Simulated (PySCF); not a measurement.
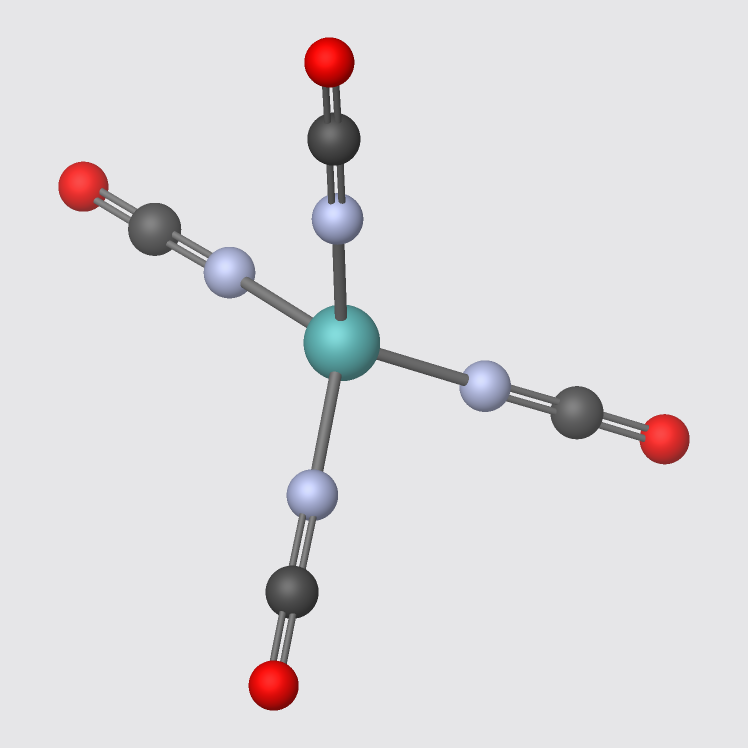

The picture comes from a calculation with PySCF.

The picture shows a molecular structure as a ball-and-stick model. Colours: molybdenum teal, nitrogen light blue, carbon dark grey, oxygen red.

Charge 0, singlet.

Question: Count the atoms of each element.

Answer: C₄MoN₄O₄, 13 atoms: 4 carbon, 1 molybdenum, 4 nitrogen and 4 oxygen.

Question: Give a SMILES string for it.

Answer: O=C=[N][Mo]([N]=C=O)([N]=C=O)[N]=C=O

Question: Count the bonded pairs by element.

Answer: 4 C–O, 4 C–N, 4 Mo–N.

The PBE0-D3(BJ)/def2-SVP geometry optimisation behind this (13 atoms in its input) took 18 min (wall time) on one thread of Intel Xeon at 2.7 GHz, with a peak memory of 0.98 GiB. The host was shared, so the time is rough.
